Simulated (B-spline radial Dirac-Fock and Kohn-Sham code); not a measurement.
Astatine in charge state +2 (At²⁺) in the configuration [Xe] 4f14 5d10 6s2 6p3. Computed with a radial B-spline solver: independent-particle rates on relativistic LDA orbitals of the hole state (multipoles to L = 3), energies from Dirac–Fock ΔSCF.

Predict the main features of the following plot. X-ray emission lines that fill a K (1s) hole, as sticks. Multiplet splitting by the open shell is left out.

The strongest line is K-L3 (Kα1) at 81.512 keV with 49.0 % of the photons, then K-L2 (Kα2) at 78.942 keV (30 %), K-M3 (Kβ1) at 92.303 keV (11 %), K-M2 (Kβ3) at 91.718 keV (5.4 %), K-N3 at 94.961 keV (2.6 %). The hole has a width of 67.7 eV and a fluorescence yield of 0.973.

The result:

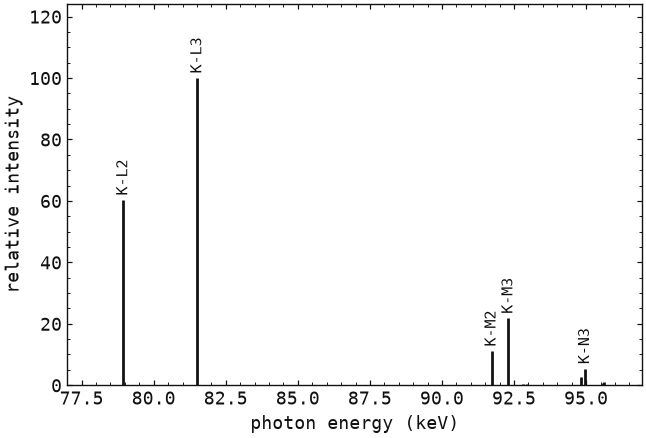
